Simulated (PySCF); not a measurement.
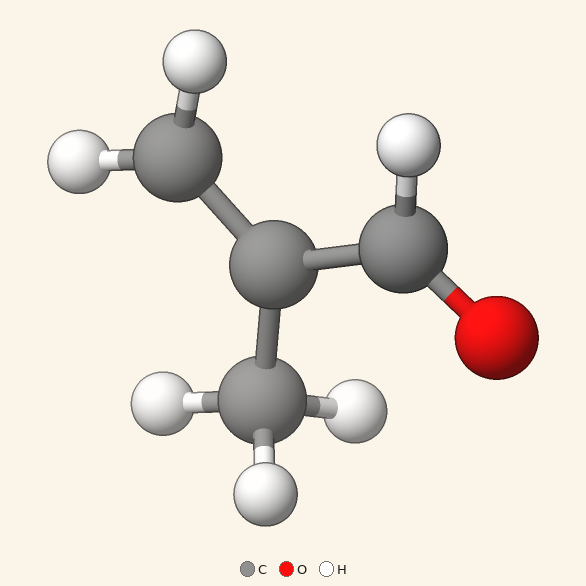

Computed geometry: PBE0-D3(BJ)/def2-SVP optimisation. No frequency run is at hand to confirm it as a minimum. Properties computed with PBE0-D3(BJ)/def2-SVP, gas phase (PySCF 2.14.0).

Computed properties:

The species is C4H6O (`C=C(C)C=O`).
- rotational constants: 8.653, 4.422, 2.981 GHz

Cost: the PBE0-D3(BJ)/def2-SVP geometry optimisation behind this (11 atoms in its input) took 18 s on one thread (processor not recorded).
